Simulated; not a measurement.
## I on Pt(111): change of the work function

Aim: the work function of Pt(111) at several coverages of I (top site), and the dipole that each adsorbate carries.

Main program and level: unnamed code; plane-wave DFT, PBE, built-in PAW.

## (1) The starting structure

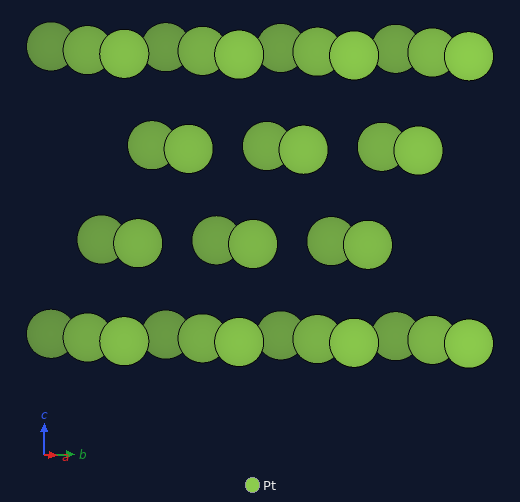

Start, viewed from the side, with the c axis up; platinum green. 2×3×1 cells are drawn. Some periodic images of atoms are drawn too.

The cell holds 4 atoms: 4 Pt. Cell: a = 2.772 Å, b = 2.772 Å, c = 24.790 Å, α = 90.0°, β = 90.0°, γ = 60.0°. Vacuum lies along c.

## (2) The clean slab

The bare slab comes first, as the zero from which every change is counted. The two lowest layers are held at bulk places and the upper ones relax. The dipole correction removes the false field that a one-sided slab makes across the periodic vacuum, so each face gets a flat vacuum level of its own.

Contents of input.yaml:

```yaml
crystal:
  lattice:
    - [2.7718585823, 0.0, 0.0]
    - [1.3859292911, 2.4004999479, 0.0]
    - [0.0, 0.0, 24.7896391657]
  atoms:
    - { symbol: Pt, position: [0.0, 0.0, 0.3630549013] }
    - { symbol: Pt, position: [0.3333333333, 0.3333333333, 0.4543516338] }
    - { symbol: Pt, position: [0.6666666667, 0.6666666667, 0.5456483662] }
    - { symbol: Pt, position: [0.0, 0.0, 0.6369450987] }
kpoints:
  mp_grid: { grid: [12, 12, 1] }
hamiltonian:
  xc: pbe
scf:
  occupations: { method: fermi_dirac, width: 0.1 }
  convergence: { dr2_threshold: 1.0e-08 }
efield:
  axis: 3
  dipole_correction: true
  ramp_position: 0.97
  ramp_width: 0.06
relax:
  f_tol: 0.02
  max_steps: 60
  constraints: [{ sites: [0, 1] }]
output:
  write_potential: true
  write_density: true
  volumetric_format: npy
```

Command:

```bash
$ dft run input.yaml --threads 4 --pin off --max-ram 12288MiB --backend cpu --events-out ev --progress --plain --runs-dir out
```

Numbers of over 12 decimals in the logs are rounded to 6 here.

Log:

```text
Engine: dft, aarch64-unknown-linux-gnu
Pseudopotentials: kind: paw
Pseudopotential: Pt, paw, valence charge 18, recommended cutoff 420 eV (normal), Pt.paw
Functional definition: PBE
  parameter kappa = 0.804
  parameter beta = 0.066725
  exchange = pbe_x(kappa = kappa, mu = beta*pi^2/3)
  correlation = pbe_c(beta = beta)
Crystal: 4 atoms, lattice volume = 164.946 Å³
Basis set: ecut = 420 eV, 3263 PW (Γ), exchange–correlation on 40×40×360 points (8 copies of the dense FFT grid, shifted against one another)
Bands: 44, of which v1, the nominal top of the filled ones, is band 36 counted from 1 (35 counted from 0)
Symmetry: 6 space group operations
k-points: 19 of 144 (time reversal used)
Non-local potential: Pt, projectors of the file, l = 0: 3, l = 1: 2, l = 2: 2, l = 3: 1
PAW form: soft (Blöchl's): semilocal exchange-correlation on the pseudo side does not see the compensation charge
PAW one-centre angular grid: Pt, 590 points (default); XC on 64 Gauss nodes
Initial density: superposition of atomic densities (neutral atoms: chi_scale 0, normalization atom), corrected by the library's trained network
Initial wavefunctions: pseudopotential atomic-orbital guess
Functional: x = pbe(κ = 0.804, μ = 0.219515), c = pbe(β = 0.066725)
SCF iter   1: F=—  HF=-50090.991717 eV  |F-HF|=—  |Δ(HF+E_count)|=         —  Δρ=5.75e-3  dr2=3.09e-1  ethr=1.77e-3  p=-0.000 e·Å  D=-7.16e-15 V/Å  ΔV_dip=0.00 eV  dr2_dipole=3.81e-7  V_vac-E_F(+/−)=5.23/5.23 eV  ⟨swp⟩=8.8  Hψ=3876  notcnv=0  defer=3
efield: sawtooth ramp at fractional position 0.9700 (set: `efield.ramp_position`, or a place that a band, a saddle search or an elastic batch's reference lends), width 0.0600; the density the first Hamiltonian is built on has a dipole p = -0.000 e·Å; the dipole correction subtracts the counter field D = -7.16e-15 V/Å, which shifts the + side's vacuum level by +0.00 eV against the − side's; the planar-averaged density in the ramp window peaks in size at 7.4e-6 e/Å³
preconditioner: auto → LDOS  [metal: Δε(μ)=0.021 eV  Ē_g=7.789 eV  σ=0.100 eV  W_gap=0.05  n_scr=18 (ndim 8)  ℏωp=18.3 eV  f_vac=0.582  D(μ)=6.47/eV (n_scr^D=38)  β→1.0]
SCF iter   2: F=—  HF=-50090.990102 eV  |F-HF|=—  |Δ(HF+E_count)|=   1.61e-3  Δρ=3.29e-3  dr2=3.42e-2  ethr=4.29e-4  p=-0.000 e·Å  D=-9.35e-6 V/Å  ΔV_dip=0.00 eV  dr2_dipole=9.91e-8  V_vac-E_F(+/−)=5.71/5.71 eV  ⟨swp⟩=2.5  Hψ=1067  notcnv=0  defer=17
SCF iter   3: F=—  HF=-50090.987444 eV  |F-HF|=—  |Δ(HF+E_count)|=   2.66e-3  Δρ=1.41e-3  dr2=2.98e-2  ethr=4.75e-5  p=0.000 e·Å  D=7.75e-6 V/Å  ΔV_dip=-0.00 eV  dr2_dipole=2.74e-8  V_vac-E_F(+/−)=5.60/5.60 eV  ⟨swp⟩=2.6  Hψ=1528  notcnv=0  defer=17
SCF iter   4: F=—  HF=-50090.985222 eV  |F-HF|=—  |Δ(HF+E_count)|=   2.22e-3  Δρ=6.04e-4  dr2=1.66e-3  ethr=4.14e-5  p=-0.000 e·Å  D=-5.42e-7 V/Å  ΔV_dip=0.00 eV  dr2_dipole=9.16e-11  V_vac-E_F(+/−)=5.69/5.69 eV  ⟨swp⟩=2.1  Hψ=1183  notcnv=0  defer=17
SCF iter   5: F=—  HF=-50090.985125 eV  |F-HF|=—  |Δ(HF+E_count)|=   9.70e-5  Δρ=2.71e-4  dr2=8.45e-5  ethr=2.30e-6  p=-0.000 e·Å  D=-3.90e-7 V/Å  ΔV_dip=0.00 eV  dr2_dipole=9.10e-10  V_vac-E_F(+/−)=5.68/5.68 eV  ⟨swp⟩=2.7  Hψ=1289  notcnv=0  defer=17
SCF iter   6: F=—  HF=-50090.985171 eV  |F-HF|=—  |Δ(HF+E_count)|=   4.56e-5  Δρ=4.16e-5  dr2=6.87e-6  ethr=1.17e-7  p=-0.000 e·Å  D=-3.58e-7 V/Å  ΔV_dip=0.00 eV  dr2_dipole=4.46e-10  V_vac-E_F(+/−)=5.66/5.66 eV  ⟨swp⟩=2.3  Hψ=1289  notcnv=0  defer=17
SCF iter   7: F=—  HF=-50090.985173 eV  |F-HF|=—  |Δ(HF+E_count)|=   1.85e-6  Δρ=1.19e-5  dr2=1.38e-7  ethr=9.54e-9  p=-0.000 e·Å  D=-5.42e-8 V/Å  ΔV_dip=0.00 eV  dr2_dipole=9.52e-11  V_vac-E_F(+/−)=5.66/5.66 eV  ⟨swp⟩=2.1  Hψ=1237  notcnv=0  defer=15
SCF iter   8: F=-50090.985173 eV  HF=-50090.985173 eV  |F-HF|=5.49e-8  |Δ(HF+E_count)|=   2.85e-7  Δρ=3.95e-6  dr2=8.81e-9  ethr=1.39e-11  p=-0.000 e·Å  D=-3.69e-9 V/Å  ΔV_dip=0.00 eV  dr2_dipole=1.60e-11  V_vac-E_F(+/−)=5.66/5.66 eV  ⟨swp⟩=8.6  Hψ=6861  notcnv=0
SCF 1 converged in 8 iterations: F = -50090.985173 eV  dr2 = 8.81e-9
  greatest PAW one-centre occupation: 1.000 electrons in one spin orbital (limit 2), on the Pt atom at site 2 (counted from 0), in its partial waves of l = 0
relax step   1: F+E_penalty+E_count = -50090.98517332 eV  Δ(F+E_penalty+E_count) = +0.000e0 eV  max|allowed force component| = 4.882e-1 eV/Å  Δτ_max = 0.0000 Å  (8 SCF iters, accepted)
Initial density: handed on by an earlier stage of this run
Initial wavefunctions: those handed on with the density
iter 1 solved again at ethr=6.41e-4 eV; its pass at ethr=3.10e-3 eV (dr2=4.62e-1 eV) is discarded
SCF iter   1: F=—  HF=-50091.029097 eV  |F-HF|=—  |Δ(HF+E_count)|=         —  Δρ=1.16e-2  dr2=4.80e-1  ethr=6.41e-4  p=0.000 e·Å  D=2.66e-7 V/Å  ΔV_dip=-0.00 eV  dr2_dipole=1.45e-1  V_vac-E_F(+/−)=5.71/5.71 eV  ⟨swp⟩=1.3  Hψ=3370  notcnv=0  defer=8
efield: sawtooth ramp at fractional position 0.9700 (set: `efield.ramp_position`, or a place that a band, a saddle search or an elastic batch's reference lends), width 0.0600; the density the first Hamiltonian is built on has a dipole p = 0.000 e·Å; the dipole correction subtracts the counter field D = 2.66e-7 V/Å, which shifts the + side's vacuum level by -0.00 eV against the − side's; the planar-averaged density in the ramp window peaks in size at 3.0e-6 e/Å³
preconditioner: auto → LDOS  [metal: Δε(μ)=0.019 eV  Ē_g=7.721 eV  σ=0.100 eV  W_gap=0.05  n_scr=18 (ndim 8)  ℏωp=18.3 eV  f_vac=0.575  D(μ)=6.64/eV (n_scr^D=50)  β→1.0]
SCF iter   2: F=—  HF=-50091.023852 eV  |F-HF|=—  |Δ(HF+E_count)|=   5.24e-3  Δρ=5.67e-3  dr2=1.45e-1  ethr=6.41e-4  p=0.004 e·Å  D=4.87e-3 V/Å  ΔV_dip=-0.12 eV  dr2_dipole=2.41e-2  V_vac-E_F(+/−)=5.55/5.67 eV  ⟨swp⟩=2.2  Hψ=1413  notcnv=0  defer=8
SCF iter   3: F=—  HF=-50091.004026 eV  |F-HF|=—  |Δ(HF+E_count)|=   1.98e-2  Δρ=2.86e-3  dr2=4.20e-2  ethr=2.02e-4  p=-0.007 e·Å  D=-7.20e-3 V/Å  ΔV_dip=0.18 eV  dr2_dipole=8.42e-5  V_vac-E_F(+/−)=5.86/5.68 eV  ⟨swp⟩=2.5  Hψ=1442  notcnv=0  defer=8
SCF iter   4: F=—  HF=-50090.997103 eV  |F-HF|=—  |Δ(HF+E_count)|=   6.92e-3  Δρ=9.64e-4  dr2=2.01e-3  ethr=5.84e-5  p=-0.003 e·Å  D=-3.38e-3 V/Å  ΔV_dip=0.08 eV  dr2_dipole=4.64e-5  V_vac-E_F(+/−)=5.76/5.68 eV  ⟨swp⟩=2.2  Hψ=1278  notcnv=0  defer=9
SCF iter   5: F=—  HF=-50090.996566 eV  |F-HF|=—  |Δ(HF+E_count)|=   5.37e-4  Δρ=2.91e-4  dr2=3.62e-4  ethr=2.79e-6  p=-0.003 e·Å  D=-2.80e-3 V/Å  ΔV_dip=0.07 eV  dr2_dipole=2.93e-5  V_vac-E_F(+/−)=5.74/5.68 eV  ⟨swp⟩=2.4  Hψ=1502  notcnv=0  defer=14
[...]
SCF iter   5: F=—  HF=-50091.007567 eV  |F-HF|=—  |Δ(HF+E_count)|=   1.08e-4  Δρ=1.80e-4  dr2=2.14e-4  ethr=1.16e-6  p=-0.001 e·Å  D=-7.97e-4 V/Å  ΔV_dip=0.02 eV  dr2_dipole=3.83e-6  V_vac-E_F(+/−)=5.69/5.67 eV  ⟨swp⟩=3.1  Hψ=1402  notcnv=0  defer=18
SCF iter   6: F=—  HF=-50091.007565 eV  |F-HF|=—  |Δ(HF+E_count)|=   1.81e-6  Δρ=9.20e-5  dr2=5.87e-5  ethr=2.97e-7  p=-0.001 e·Å  D=-1.00e-3 V/Å  ΔV_dip=0.02 eV  dr2_dipole=6.27e-8  V_vac-E_F(+/−)=5.70/5.67 eV  ⟨swp⟩=1.1  Hψ=836  notcnv=0  defer=18
SCF iter   7: F=—  HF=-50091.007553 eV  |F-HF|=—  |Δ(HF+E_count)|=   1.18e-5  Δρ=3.49e-5  dr2=1.06e-5  ethr=8.15e-8  p=-0.001 e·Å  D=-1.10e-3 V/Å  ΔV_dip=0.03 eV  dr2_dipole=8.90e-8  V_vac-E_F(+/−)=5.70/5.67 eV  ⟨swp⟩=1.2  Hψ=849  notcnv=0  defer=18
SCF iter   8: F=—  HF=-50091.007547 eV  |F-HF|=—  |Δ(HF+E_count)|=   6.41e-6  Δρ=1.21e-5  dr2=9.31e-7  ethr=1.47e-8  p=-0.001 e·Å  D=-1.07e-3 V/Å  ΔV_dip=0.03 eV  dr2_dipole=4.31e-9  V_vac-E_F(+/−)=5.70/5.67 eV  ⟨swp⟩=1.3  Hψ=862  notcnv=0  defer=18
SCF iter   9: F=—  HF=-50091.007565 eV  |F-HF|=—  |Δ(HF+E_count)|=   1.86e-5  Δρ=4.45e-6  dr2=4.79e-8  ethr=1.29e-9  p=-0.001 e·Å  D=-1.05e-3 V/Å  ΔV_dip=0.03 eV  dr2_dipole=1.77e-11  V_vac-E_F(+/−)=5.70/5.67 eV  ⟨swp⟩=2.0  Hψ=1206  notcnv=0  defer=17
SCF iter  10: F=-50091.007565 eV  HF=-50091.007565 eV  |F-HF|=8.49e-9  |Δ(HF+E_count)|=   3.09e-8  Δρ=1.25e-6  dr2=6.34e-9  ethr=1.39e-11  p=-0.001 e·Å  D=-1.05e-3 V/Å  ΔV_dip=0.03 eV  dr2_dipole=6.37e-10  V_vac-E_F(+/−)=5.70/5.67 eV  ⟨swp⟩=10.8  Hψ=6133  notcnv=0
SCF 3 converged in 10 iterations: F = -50091.007565 eV  dr2 = 6.34e-9
relax step   3: F+E_penalty+E_count = -50091.00756550 eV  Δ(F+E_penalty+E_count) = -1.103e-2 eV  max|allowed force component| = 7.115e-2 eV/Å  Δτ_max = 0.0918 Å  (10 SCF iters, accepted)
SCF iter   1: F=—  HF=-50091.008192 eV  |F-HF|=—  |Δ(HF+E_count)|=         —  Δρ=8.74e-4  dr2=5.06e-3  ethr=8.17e-5  p=-0.001 e·Å  D=-1.05e-3 V/Å  ΔV_dip=0.03 eV  dr2_dipole=1.69e-3  V_vac-E_F(+/−)=5.70/5.68 eV  ⟨swp⟩=2.1  Hψ=1462  notcnv=0  defer=18
efield: sawtooth ramp at fractional position 0.9700 (set: `efield.ramp_position`, or a place that a band, a saddle search or an elastic batch's reference lends), width 0.0600; the density the first Hamiltonian is built on has a dipole p = -0.001 e·Å; the dipole correction subtracts the counter field D = -1.05e-3 V/Å, which shifts the + side's vacuum level by +0.03 eV against the − side's; the planar-averaged density in the ramp window peaks in size at 2.0e-6 e/Å³
preconditioner: auto → LDOS  [metal: Δε(μ)=0.023 eV  Ē_g=7.759 eV  σ=0.100 eV  W_gap=0.06  n_scr=18 (ndim 8)  ℏωp=18.3 eV  f_vac=0.578  D(μ)=6.69/eV (n_scr^D=50)  β→1.0]
SCF iter   2: F=—  HF=-50091.008116 eV  |F-HF|=—  |Δ(HF+E_count)|=   7.63e-5  Δρ=3.88e-4  dr2=1.13e-3  ethr=7.03e-6  p=-0.001 e·Å  D=-6.34e-4 V/Å  ΔV_dip=0.02 eV  dr2_dipole=3.13e-4  V_vac-E_F(+/−)=5.69/5.67 eV  ⟨swp⟩=2.1  Hψ=1263  notcnv=0  defer=18
SCF iter   3: F=—  HF=-50091.008027 eV  |F-HF|=—  |Δ(HF+E_count)|=   8.81e-5  Δρ=2.54e-4  dr2=3.19e-4  ethr=1.57e-6  p=-0.002 e·Å  D=-1.78e-3 V/Å  ΔV_dip=0.04 eV  dr2_dipole=1.14e-6  V_vac-E_F(+/−)=5.72/5.67 eV  ⟨swp⟩=2.1  Hψ=1334  notcnv=0  defer=18
SCF iter   4: F=—  HF=-50091.007979 eV  |F-HF|=—  |Δ(HF+E_count)|=   4.87e-5  Δρ=5.52e-5  dr2=1.73e-5  ethr=4.43e-7  p=-0.001 e·Å  D=-1.25e-3 V/Å  ΔV_dip=0.03 eV  dr2_dipole=8.32e-7  V_vac-E_F(+/−)=5.70/5.67 eV  ⟨swp⟩=2.6  Hψ=1384  notcnv=0  defer=18
SCF iter   5: F=—  HF=-50091.007980 eV  |F-HF|=—  |Δ(HF+E_count)|=   1.25e-6  Δρ=2.60e-5  dr2=4.55e-6  ethr=2.40e-8  p=-0.001 e·Å  D=-1.28e-3 V/Å  ΔV_dip=0.03 eV  dr2_dipole=1.21e-7  V_vac-E_F(+/−)=5.70/5.67 eV  ⟨swp⟩=2.7  Hψ=1356  notcnv=0  defer=18
SCF iter   6: F=—  HF=-50091.007983 eV  |F-HF|=—  |Δ(HF+E_count)|=   2.75e-6  Δρ=1.36e-5  dr2=1.32e-6  ethr=6.32e-9  p=-0.001 e·Å  D=-1.27e-3 V/Å  ΔV_dip=0.03 eV  dr2_dipole=2.79e-9  V_vac-E_F(+/−)=5.70/5.67 eV  ⟨swp⟩=1.2  Hψ=826  notcnv=0  defer=18
SCF iter   7: F=—  HF=-50091.007983 eV  |F-HF|=—  |Δ(HF+E_count)|=   1.03e-7  Δρ=5.23e-6  dr2=2.30e-7  ethr=1.84e-9  p=-0.001 e·Å  D=-1.26e-3 V/Å  ΔV_dip=0.03 eV  dr2_dipole=3.75e-9  V_vac-E_F(+/−)=5.70/5.67 eV  ⟨swp⟩=1.2  Hψ=830  notcnv=0  defer=18
SCF iter   8: F=—  HF=-50091.007983 eV  |F-HF|=—  |Δ(HF+E_count)|=   2.13e-8  Δρ=1.98e-6  dr2=1.77e-8  ethr=3.19e-10  p=-0.001 e·Å  D=-1.27e-3 V/Å  ΔV_dip=0.03 eV  dr2_dipole=2.49e-10  V_vac-E_F(+/−)=5.70/5.67 eV  ⟨swp⟩=1.3  Hψ=909  notcnv=0  defer=18
SCF iter   9: F=-50091.007983 eV  HF=-50091.007983 eV  |F-HF|=3.28e-9  |Δ(HF+E_count)|=   1.65e-8  Δρ=5.76e-7  dr2=7.83e-10  ethr=1.39e-11  p=-0.001 e·Å  D=-1.27e-3 V/Å  ΔV_dip=0.03 eV  dr2_dipole=4.15e-12  V_vac-E_F(+/−)=5.70/5.67 eV  ⟨swp⟩=9.9  Hψ=5738  notcnv=0
SCF 4 converged in 9 iterations: F = -50091.007983 eV  dr2 = 7.83e-10
relax step   4: F+E_penalty+E_count = -50091.00798290 eV  Δ(F+E_penalty+E_count) = -4.174e-4 eV  max|allowed force component| = 3.487e-4 eV/Å  Δτ_max = 0.0131 Å  (9 SCF iters, accepted)
NSCF: frozen V_eff on 19 k-points
the band table was solved once a step of the walk had ended and its energy, with any forces and stress, was formed, with the checks that follow a solve (4584 applications of the Hamiltonian). They found nothing against the state; the energy, forces and stress were not computed again (output.eigenvalues in the input reference)
SCF converged after 9 iterations
Free energy (F): -50091.007983 eV
Harris-Foulkes:  -50091.007983 eV  (|F-HF|=3.28e-9)
Internal energy: -50090.790083 eV  (E = F + TS)
E sigma→0 (E₀):  -50090.899033 eV
Entropy (-TS):   -0.217900 eV (-54.475 meV/atom)
Fermi energy:    4.900471 eV
Dipole field:    D = -0.001269 V/Å  (p = -0.001156 e·Å, saw-weighted, corrected)
Work function:   Φ+ = 5.7030 eV   Φ− = 5.6716 eV
Levels:          The Fermi level and band energies are counted from a zero that moves with the ramp; work functions are not
--- Per-component energies (eV) ---
  E_band       = -1818.910560
  E_kinetic    = 2546.761399
  E_local      = -123966.042925  (includes V_loc(G=0)·N_el)
  E_nonlocal   = 800.189997
  E_hartree    = 60581.101335
  E_xc         = -1044.614578
  E_vxc        = -1207.827318  (∫ρ·V_xc dr)
  E_paw        = -37816.082999  (= ΣΔE_a)
  E_vpaw       = -1154.195293  (= ΣTr[D̂ρ^β])
  E_aug_tail   = 0.000812  (compensation charges beyond the density's cutoff)
  E_efield     = 0.000001  (sawtooth field / dipole correction)
  E_vefield    = 0.003642  (∫n·V_field dr)
  E_ewald      = 48807.896875
  E_smearing   = -0.217900  (= −TS)
  E_closure    = -0.000000  (closes the sum)
  Σ components = -50091.007983   (vs F -50091.007983, Δ=0.00e0)
--- Forces (eV/Å), atoms counted from 1 ---
  atom   1  Pt    -0.00000000    -0.00000000    -0.48014120
  atom   2  Pt     0.00000000    -0.00000000     0.47992532
  atom   3  Pt    -0.00000000    -0.00000000     0.00034872
  atom   4  Pt     0.00000000     0.00000000    -0.00014185
  max |Σ_I F_I| component: 9.01e-6 eV/Å
--- Band table (eV; the first three rows and the last of 19) ---
  k-point 0: bands = [... 32 lower, 3.3721, 3.7295, 3.7295, 4.4538, 4.4538, 4.4677, 4.8736, 4.8736, ... 4 higher]
  k-point 1: bands = [... 32 lower, 3.2564, 3.5694, 3.7370, 3.8498, 4.2372, 4.4477, 4.8839, 5.4119, ... 4 higher]
  k-point 2: bands = [... 32 lower, 3.0456, 3.1540, 3.4980, 3.7132, 4.4250, 4.6025, 4.9064, 6.3631, ... 4 higher]
  k-point 18: bands = [... 32 lower, 4.2535, 4.5924, 4.6084, 4.6216, 9.8513, 9.8824, 9.8903, 10.6257, ... 4 higher]
--- Relaxed structure (4 steps of the walk, 4 accepted, 0 SCFs on fresh bases) ---
  F+E_penalty+E_count = -50091.00798290 eV   max|allowed force component| = 3.487e-4 eV/Å
  atoms:
    - { symbol: Pt, position: [0.0, 0.0, 0.363055] }
    - { symbol: Pt, position: [0.333333, 0.333333, 0.454352] }
    - { symbol: Pt, position: [0.666667, 0.666667, 0.547405] }
    - { symbol: Pt, position: [1.786073762132227e-18, -8.930368810661091e-19, 0.641619] }
```

Run time: 16 s. Hardware: 4 threads of Arm Neoverse V1, shared host; peak memory 0.49 GiB; 64 s of CPU time.

Relaxation path:

```
step  energy less that of the first step (eV)  largest force component (eV/Å)
   1                                   0.0000                          0.4882
   2                                  -0.0114                          0.3306
   3                                  -0.0224                          0.0711
   4                                  -0.0228                          0.0003
```

Forces are held to the 6 operations that the run works with; a distortion that breaks them can't arise in this run.

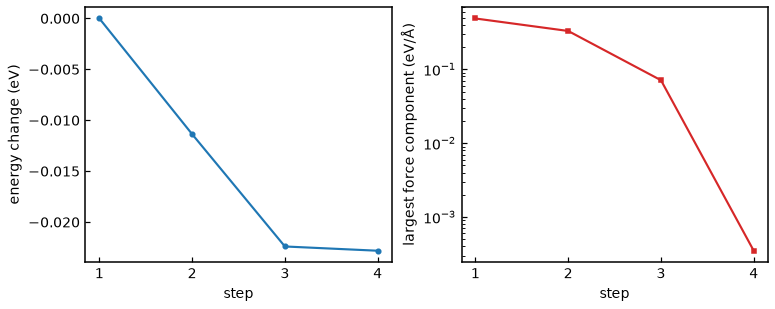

Energy and largest force along the relaxation.

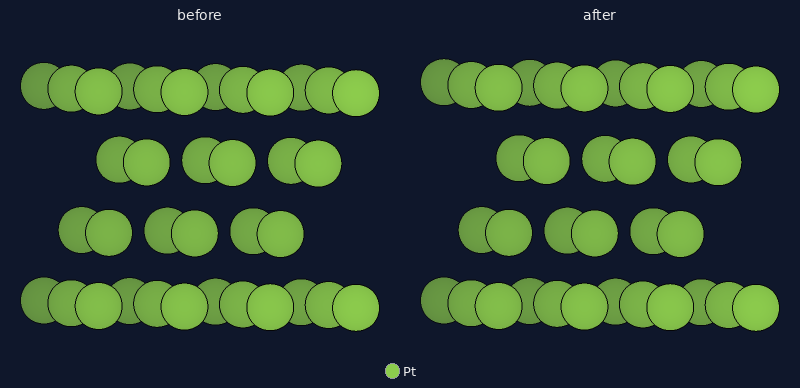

The structure before and after the relaxation, drawn at the same scale.

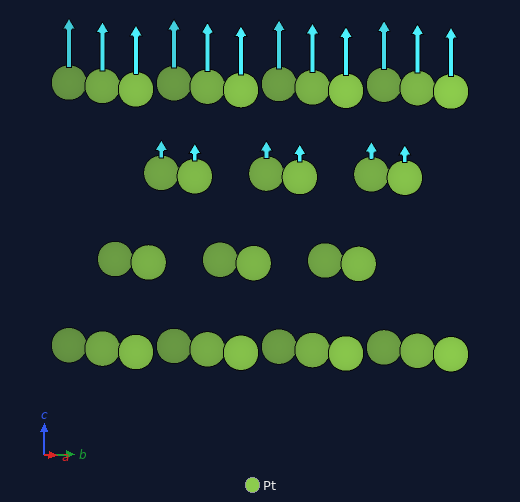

Displacements in the relaxation, exaggerated; the longest in the cell stands for 0.12 Å. 2×3×1 cells are drawn. Some periodic images of atoms are drawn too.

The atoms that moved most (Å):

```
atom     dx     dy     dz  length
 Pt4  0.000  0.000  0.116   0.116
 Pt3  0.000  0.000  0.044   0.044
```

The relaxed structure:

```cif
data_structure
_symmetry_space_group_name_H-M 'P 1'
_symmetry_Int_Tables_number 1
_cell_length_a 2.7719
_cell_length_b 2.7719
_cell_length_c 24.7896
_cell_angle_alpha 90.000
_cell_angle_beta 90.000
_cell_angle_gamma 60.000
_cell_volume 164.95
loop_
_atom_site_label
_atom_site_type_symbol
_atom_site_fract_x
_atom_site_fract_y
_atom_site_fract_z
_atom_site_occupancy
Pt1 Pt 0.00000 0.00000 0.36305 1
Pt2 Pt 0.33333 0.33333 0.45435 1
Pt3 Pt 0.66667 0.66667 0.54741 1
Pt4 Pt 0.00000 0.00000 0.64162 1
```

Numbers from this step:

- energy at zero smearing: -50090.8990 eV
- work function, upper face: 5.703 eV
- work function, lower face: 5.672 eV
- dipole along the normal: -0.001156 e·Å
- step between the vacuum levels: 0.03145 eV

(Part 1 of 6 ends here.)

[Logs are printed without paths, hosts, clocks, repeated set-up lines and the standing remarks that a program may print on its own settings, such as how far it seeks lower states.]

[Hosts, paths, dates, database ids (printed as entryN), source tags and the programs' standing remarks are cut or masked in the printed files.]

[Maps of the electrostatic potential energy from the program leave out the sawtooth potential of an applied field or a dipole correction, so their vacuum need not be flat; planar profiles and work functions include it.]
